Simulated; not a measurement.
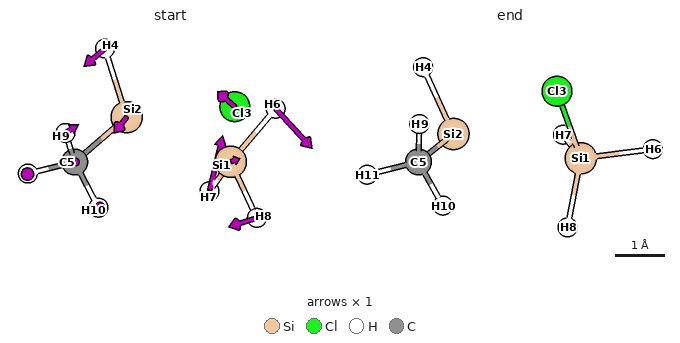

The structure of CH7ClSi2 (coarse preliminary run) before (left) and after (right) a saddle-point search, at one scale. The purple arrows give the displacements, at their true length.

A ball-and-stick model, seen at a tilt.

The reaction that was planned forms Si1–Cl3 and breaks Si1–Si2, Si2–Cl3 (atoms numbered from 1 in input order).

Theory: RKS PBE0-D4/def2-SVP.

What changed between the two?

Answer. The largest move after the best rigid fit is that of H6, 1.27 Å. Largest moves by element: H 1.27 Å, Cl 0.72 Å, Si 0.54 Å, C 0.16 Å. Some distances before and after: Si1–Cl3 2.492 → 2.196 Å, Si1–Si2 2.594 → 2.782 Å, Si2–C5 1.865 → 1.899 Å, Si1–H7 1.513 → 1.485 Å. Among the angles between lasting bonds that change: H7–Si1–H8 103.9° → 117.8°, H6–Si1–H8 118.9° → 106.4°, H4–Si2–C5 112.0° → 101.3°. The search converged after 45 steps with a largest force component of 0.0061 eV/Å and a curvature of −1.03 eV/Å² along the mode that it followed. The run took about 11 core-minutes on a shared host.
